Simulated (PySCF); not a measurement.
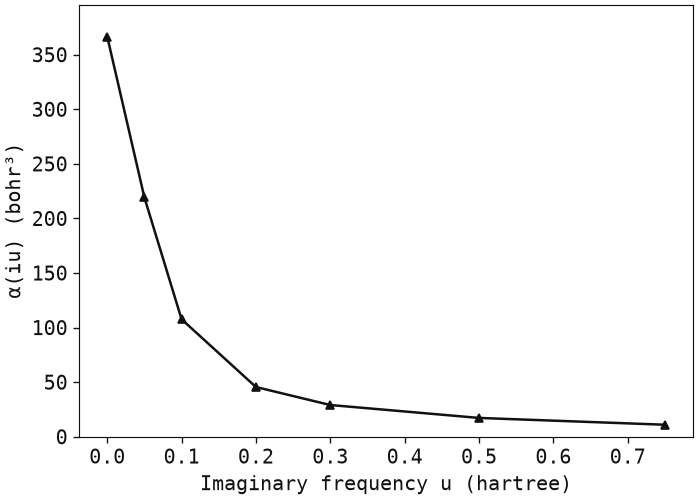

Dipole polarisability at imaginary frequency of neutral francium ([Rn] 7s). Coupled response at the r2SCANh level; PySCF, aug-cc-pVTZ-X2C, spin-free X2C-1e, unrestricted single determinants, no spin-orbit coupling.

**What follows from the curve?**

The static dipole polarisability is 367 bohr³ (the recommended value is 318); α(iu) falls to half of it near u = 0.062 hartree. The Casimir–Polder integral gives C₆ = 6560 hartree bohr⁶ for two such species.
